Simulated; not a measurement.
**Run report: BSiNH6Cl2, geometry relaxation (part 1 of 2)**

The run: geometry relaxation of BSiNH6Cl2. Method and program: RKS B3LYP-D4/6-31G*.

The input holds or restrains some coordinates. It belongs to a series of runs on one base structure; here: pulled along the bonds that form and break, towards end B.

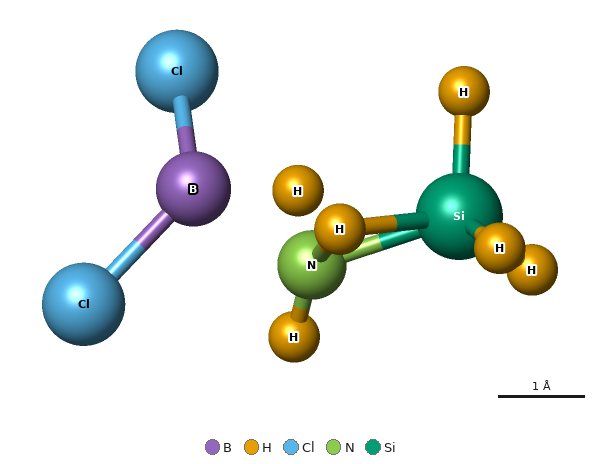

Fig. 1: The input geometry (ball-and-stick view, seen on its broad side).

Input:
```yaml
crystal:
  periodic: [false, false, false]
  atoms:
    - { symbol: B, position_ang: [0.0, 0.0, 0.0] }
    - { symbol: H, position_ang: [0.0, 0.0, 1.54] }
    - { symbol: Cl, position_ang: [1.6108, 0.0, -0.93] }
    - { symbol: Cl, position_ang: [-1.6108, 0.0, -0.93] }
    - { symbol: "N", position_ang: [0.0773, -1.7539, 0.5833] }
    - { symbol: H, position_ang: [-0.441, -2.5119, 0.0539] }
    - { symbol: Si, position_ang: [1.0434, -2.1779, 2.0663] }
    - { symbol: H, position_ang: [1.2276, -3.6248, 2.1308] }
    - { symbol: H, position_ang: [2.3474, -1.5244, 2.0018] }
    - { symbol: H, position_ang: [0.3313, -1.7252, 3.2578] }
    - { symbol: H, position_ang: [0.0395, -0.8969, 1.5631] }
basis:
  gaussian: { orbitals: "6-31G*" }
hamiltonian:
  xc: b3lyp
  dispersion: d4
relax:
  f_tol: 0.15
  max_steps: 25
  restrain:
    - { distance: [0, 4], at: 1.55, k: 30.0 }
    - { distance: [10, 1], at: 0.66, k: 30.0 }
    - { distance: [0, 1], at: 2.39, k: 30.0 }
    - { distance: [10, 4], at: 2.26, k: 30.0 }
output:
  orbitals: {}
```

Run on 2 threads of Intel Xeon (Granite Rapids), 32 GiB of memory available, shared host.

Launch command:
```bash
dft run input.yaml --threads 2 --pin off --max-ram 3072MiB --backend cpu --events-out ev --progress --plain --runs-dir out
```

The program's output:
```
The last accepted step is kept in [file] (removed where the run ends without a failure and the disk answers)
Engine: dft, x86_64-unknown-linux-gnu
Functional definition: B3LYP
  parameter a0 = 0.2
  parameter ax = 0.72
  parameter ac = 0.81
  exchange = (1 - a0 - ax)*slater_x + ax*b88_x + a0*exact_x
  correlation = (1 - ac)*vwn_rpa_c + ac*lyp_c
1087 factors; integrals over basis functions are off by at most 6.7e-4 eV
mean field evaluation 1: about -35178.5006 eV, gradient 5.4e1 eV
mean field evaluation 2: about -35139.7659 eV, gradient 1.2e2 eV
mean field evaluation 4: about -35184.5264 eV, gradient 6.6e0 eV
mean field evaluation 8: about -35184.6643 eV, gradient 6.3e-1 eV
mean field evaluation 16: about -35184.6654 eV, gradient 3.3e-5 eV
mean field -35184.66538585 eV, -1293.0126039072 hartree, gradient 3.3e-5 eV, S^2 0.000000; 0 other end points of the search recorded, 0 dependent functions left out
the calculation of the forces begins
reference -35184.66565265 eV, -1293.0126137119 hartree; 33, 33 occupied and 66, 66 virtual orbitals, 1087 factors
relax step   1: F+E_penalty+E_count = -35185.16447203 eV  Δ(F+E_penalty+E_count) = +0.000e0 eV  max|allowed force component| = 4.604e0 eV/Å  E_restraint = 26.79627761 eV  max|allowed force component, restraints' pulls added| = 2.574e1 eV/Å  Δτ_max = 0.0000 Å  (28 SCF iters, accepted)
  distance B 0 - N 4 = 1.8500 Å
  distance H 10 - H 1 = 0.8981 Å
  distance B 0 - H 1 = 1.5400 Å
  distance H 10 - N 4 = 1.3023 Å
these checks for a lower state are left out or cut short: starts, cluster_reference, orbital_swaps, neighbouring_geometries, increment
1087 factors; integrals over basis functions are off by at most 6.5e-4 eV
mean field -35185.55277141 eV, -1293.0452147250 hartree, gradient 1.2e-5 eV, S^2 0.000000; 0 other end points of the search recorded, 0 dependent functions left out
[... from here on the field's lines of each further geometry are left out, up to the last ...]
relax step   2: F+E_penalty+E_count = -35186.05142277 eV  Δ(F+E_penalty+E_count) = -8.870e-1 eV  max|allowed force component| = 6.101e0 eV/Å  E_restraint = 11.30699185 eV  max|allowed force component, restraints' pulls added| = 1.788e1 eV/Å  Δτ_max = 0.1941 Å  (38 SCF iters, accepted)
relax step   3: F+E_penalty+E_count = -35187.39701067 eV  Δ(F+E_penalty+E_count) = -1.346e0 eV  max|allowed force component| = 6.179e0 eV/Å  E_restraint = 3.08801016 eV  max|allowed force component, restraints' pulls added| = 1.018e1 eV/Å  Δτ_max = 0.1950 Å  (34 SCF iters, accepted)
relax step   4: F+E_penalty+E_count = -35188.71928599 eV  Δ(F+E_penalty+E_count) = -1.322e0 eV  max|allowed force component| = 3.820e0 eV/Å  E_restraint = 0.29547759 eV  max|allowed force component, restraints' pulls added| = 3.297e0 eV/Å  Δτ_max = 0.1948 Å  (30 SCF iters, accepted)
relax step   5: F+E_penalty+E_count = -35189.55968597 eV  Δ(F+E_penalty+E_count) = -8.404e-1 eV  max|allowed force component| = 4.877e0 eV/Å  E_restraint = 0.19275548 eV  max|allowed force component, restraints' pulls added| = 4.628e0 eV/Å  Δτ_max = 0.1921 Å  (30 SCF iters, accepted)
relax step   6: F+E_penalty+E_count = -35190.07534875 eV  Δ(F+E_penalty+E_count) = -5.157e-1 eV  max|allowed force component| = 2.114e0 eV/Å  E_restraint = 0.18649110 eV  max|allowed force component, restraints' pulls added| = 1.548e0 eV/Å  Δτ_max = 0.1948 Å  (28 SCF iters, accepted)
relax step   7: F+E_penalty+E_count = -35190.14138030 eV  Δ(F+E_penalty+E_count) = -6.603e-2 eV  max|allowed force component| = 2.205e0 eV/Å  E_restraint = 0.12282242 eV  max|allowed force component, restraints' pulls added| = 1.117e0 eV/Å  Δτ_max = 0.1923 Å  (29 SCF iters, accepted)
relax step   8: F+E_penalty+E_count = -35190.28404453 eV  Δ(F+E_penalty+E_count) = -1.427e-1 eV  max|allowed force component| = 2.178e0 eV/Å  E_restraint = 0.12635549 eV  max|allowed force component, restraints' pulls added| = 4.878e-1 eV/Å  Δτ_max = 0.1999 Å  (28 SCF iters, accepted)
relax step   9: F+E_penalty+E_count = -35190.34750477 eV  Δ(F+E_penalty+E_count) = -6.346e-2 eV  max|allowed force component| = 2.237e0 eV/Å  E_restraint = 0.12435229 eV  max|allowed force component, restraints' pulls added| = 2.470e-1 eV/Å  Δτ_max = 0.1896 Å  (27 SCF iters, accepted)
relax step  10: F+E_penalty+E_count = -35190.39701319 eV  Δ(F+E_penalty+E_count) = -4.951e-2 eV  max|allowed force component| = 1.952e0 eV/Å  E_restraint = 0.16863434 eV  max|allowed force component, restraints' pulls added| = 1.260e0 eV/Å  Δτ_max = 0.1979 Å  (28 SCF iters, accepted)
relax step  11: F+E_penalty+E_count = -35190.36916839 eV  Δ(F+E_penalty+E_count) = +2.784e-2 eV  max|allowed force component| = 2.231e0 eV/Å  E_restraint = 0.12556133 eV  max|allowed force component, restraints' pulls added| = 5.887e-1 eV/Å  Δτ_max = 0.1393 Å  (28 SCF iters, accepted)
relax step  12: F+E_penalty+E_count = -35190.39995353 eV  Δ(F+E_penalty+E_count) = -3.079e-2 eV  max|allowed force component| = 2.004e0 eV/Å  E_restraint = 0.13115917 eV  max|allowed force component, restraints' pulls added| = 1.636e-1 eV/Å  Δτ_max = 0.2000 Å  (27 SCF iters, accepted)
relax step  13: F+E_penalty+E_count = -35190.39220343 eV  Δ(F+E_penalty+E_count) = +7.750e-3 eV  max|allowed force component| = 1.946e0 eV/Å  E_restraint = 0.12880352 eV  max|allowed force component, restraints' pulls added| = 1.596e-1 eV/Å  Δτ_max = 0.1902 Å  (27 SCF iters, rejected (line search))
relax step  14: F+E_penalty+E_count = -35190.41162423 eV  Δ(F+E_penalty+E_count) = -1.167e-2 eV  max|allowed force component| = 2.050e0 eV/Å  E_restraint = 0.13559939 eV  max|allowed force component, restraints' pulls added| = 1.786e-1 eV/Å  Δτ_max = 0.0949 Å  (28 SCF iters, accepted)
the calculation of the forces begins
reference -35189.91227202 eV, -1293.2054234175 hartree; 33, 33 occupied and 66, 66 virtual orbitals, 1087 factors
relax step  15: F+E_penalty+E_count = -35190.40511972 eV  Δ(F+E_penalty+E_count) = +6.505e-3 eV  max|allowed force component| = 1.923e0 eV/Å  E_restraint = 0.12729539 eV  max|allowed force component, restraints' pulls added| = 1.269e-1 eV/Å  Δτ_max = 0.0855 Å  (29 SCF iters, accepted)
  distance B 0 - N 4 = 1.4728 Å
  distance H 10 - H 1 = 0.7068 Å
  distance B 0 - H 1 = 2.4020 Å
  distance H 10 - N 4 = 2.2738 Å
1087 factors; integrals over basis functions are off by at most 8.5e-4 eV
mean field evaluation 128: about -35189.9120 eV, gradient 1.3e-1 eV
```

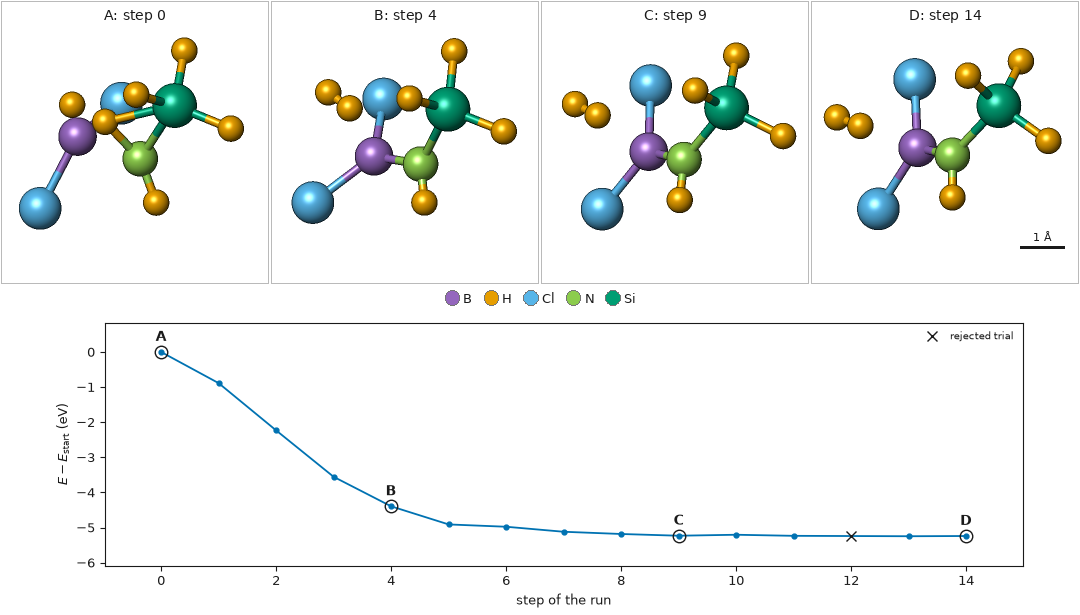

Fig. 2: Frames of the restrained relaxation (ball-and-stick view, seen at a tilt) above the curves, on which the letters mark them (the first geometry is step 0 here and step 1 in the log).

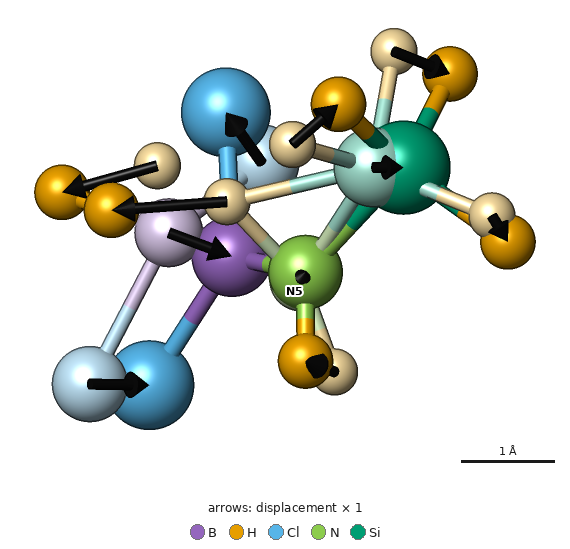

Fig. 3: Start (faint) and end (solid) with the displacements as black arrows, at true length (ball-and-stick view, seen at a tilt). The two geometries are laid on each other by the best rigid fit. The largest move after the best rigid fit is that of H11, 1.26 Å. By element the largest moves are H 1.26 Å, Cl 0.83 Å, B 0.73 Å, Si 0.36 Å, N 0.16 Å. Among the contacts that change: Si7–H11 1.704 → 3.196 Å, N5–H11 1.302 → 2.274 Å, B1–N5 1.850 → 1.473 Å, H2–H11 0.898 → 0.707 Å. Among the angles that change: H6–N5–Si7 120.0° → 116.4°, N5–Si7–H8 109.5° → 106.7°, N5–Si7–H10 109.5° → 111.8°. The energy falls by 5.241 eV in 14 geometry steps. Largest force component: 4.6 eV/Å at the start, 1.9 eV/Å at the end. The line search rejected the trial step at point 12 (counted from 0) and went back. (Atoms are counted from 1 in the order of the input.)

```
mean field -35189.91200582 eV, -1293.2054136347 hartree, gradient 1.1e-5 eV, S^2 0.000000; 1 other end points of the search recorded, 0 dependent functions left out
the calculation of the forces begins
reference -35189.91227202 eV, -1293.2054234175 hartree; 33, 33 occupied and 66, 66 virtual orbitals, 1087 factors
Total energy: -35190.40538592 eV, -1293.2235450192 hartree
Atom 0 at     0.213018    -0.629474    -0.190321 Å, force    -0.119527    -1.923144     1.157965 eV/Å
Atom 1 at    -0.719283     0.733606     1.553871 Å, force    -0.181177     1.611025    -0.131326 eV/Å
Atom 2 at     1.655455     0.392504    -0.200743 Å, force    -0.033290    -0.059729    -0.004616 eV/Å
Atom 3 at    -1.118697    -0.277135    -1.312696 Å, force     0.119978    -0.049782     0.047935 eV/Å
Atom 4 at     0.096939    -1.778816     0.723227 Å, force     0.318048     1.413771    -1.755624 eV/Å
Atom 5 at    -0.754417    -2.314939     0.578049 Å, force     0.003317     0.037298     0.047225 eV/Å
Atom 6 at     1.256437    -2.446147     1.866998 Å, force     0.112678    -0.014535    -0.008211 eV/Å
Atom 7 at     1.064520    -3.922958     1.858469 Å, force     0.001205     0.065905     0.034723 eV/Å
Atom 8 at     2.631354    -2.094130     1.432979 Å, force    -0.079056    -0.039324     0.057323 eV/Å
Atom 9 at     1.021800    -1.940230     3.250951 Å, force     0.015109    -0.016438    -0.091712 eV/Å
Atom 10 at    -0.721626     0.062719     1.776216 Å, force    -0.157285    -1.025047     0.646318 eV/Å
Dipole moment:    -0.075998    -0.382772     0.252865 e Å
```

Trajectory as extended XYZ (Å, eV, eV/Å), 15 frames, from step=1 to step=15:
```
11
Properties=species:S:1:pos:R:3:forces:R:3 step=1 energy=-35185.16447
B     0.0000    0.0000    0.0000    0.6481  -4.6041   0.0049
H     0.0000    0.0000    1.5400    0.0638   3.7900  -0.8246
Cl    1.6108    0.0000   -0.9300   -1.1020   1.2989   0.6574
Cl   -1.6108    0.0000   -0.9300    1.2642   0.8332   1.1188
N     0.0773   -1.7539    0.5833    0.7284  -0.2555  -0.1458
H    -0.4410   -2.5119    0.0539    0.2357   0.9996   1.2957
Si    1.0434   -2.1779    2.0663    1.0384  -1.6346  -1.1250
H     1.2276   -3.6248    2.1308   -0.0921  -0.4817   0.0276
H     2.3474   -1.5244    2.0018    0.3472   0.2619   0.0735
H     0.3313   -1.7252    3.2578   -0.1755   0.0974   0.5923
H     0.0395   -0.8969    1.5631   -2.9562  -0.3050  -1.6747
11
Properties=species:S:1:pos:R:3:forces:R:3 step=2 energy=-35186.05142
B     0.0100   -0.1388   -0.1353    0.2788  -6.1006  -0.6344
H     0.0018    0.0276    1.7276    0.0998   1.8265   0.2856
Cl    1.6212    0.0183   -0.9405   -0.9483   1.4702   0.5356
Cl   -1.6149    0.0107   -0.9313    1.1882   0.9333   0.8450
N     0.1133   -1.7914    0.4607    0.9904   1.2846   1.1671
H    -0.4529   -2.5255    0.0478   -0.1226   0.0747  -0.1149
Si    1.0394   -2.1830    2.0347   -0.2418  -0.7192  -1.9366
H     1.2258   -3.6312    2.1303   -0.0659  -0.4524  -0.0722
H     2.3501   -1.5223    2.0023    0.2227   0.1765   0.0549
H     0.3320   -1.7265    3.2575   -0.0326  -0.0980   0.1915
H    -0.0003   -0.7529    1.6833   -1.3687   1.6044  -0.3215
11
Properties=species:S:1:pos:R:3:forces:R:3 step=3 energy=-35187.39701
B     0.0155   -0.2961   -0.2504    0.2450  -6.1790  -0.4911
H    -0.0007    0.0636    1.8547    0.0644   3.6598   0.7304
Cl    1.6140    0.0403   -0.9358   -0.4600   1.4919   0.2896
Cl   -1.6042    0.0251   -0.9235    0.8133   0.7264   0.4001
N     0.1474   -1.8224    0.3561    1.6845   2.7581   1.8292
H    -0.4596   -2.5340    0.0325   -1.0512  -0.6059  -0.4056
Si    1.0286   -2.1856    2.0042   -0.4055  -0.4379  -2.0041
H     1.2247   -3.6363    2.1276   -0.0525  -0.3548  -0.1647
H     2.3507   -1.5218    2.0023   -0.0114   0.1151  -0.0364
H     0.3329   -1.7298    3.2564   -0.0084  -0.2829  -0.2327
H    -0.0237   -0.6180    1.8129   -0.8181  -0.8909   0.0852
```

The B3LYP-D4/6-31G* relaxation behind this (11 atoms in its input) took 34 s (wall time) on 2 threads of Intel Xeon 6975P-C (Granite Rapids). The machine was shared, so the time is rough. The program was a development build.
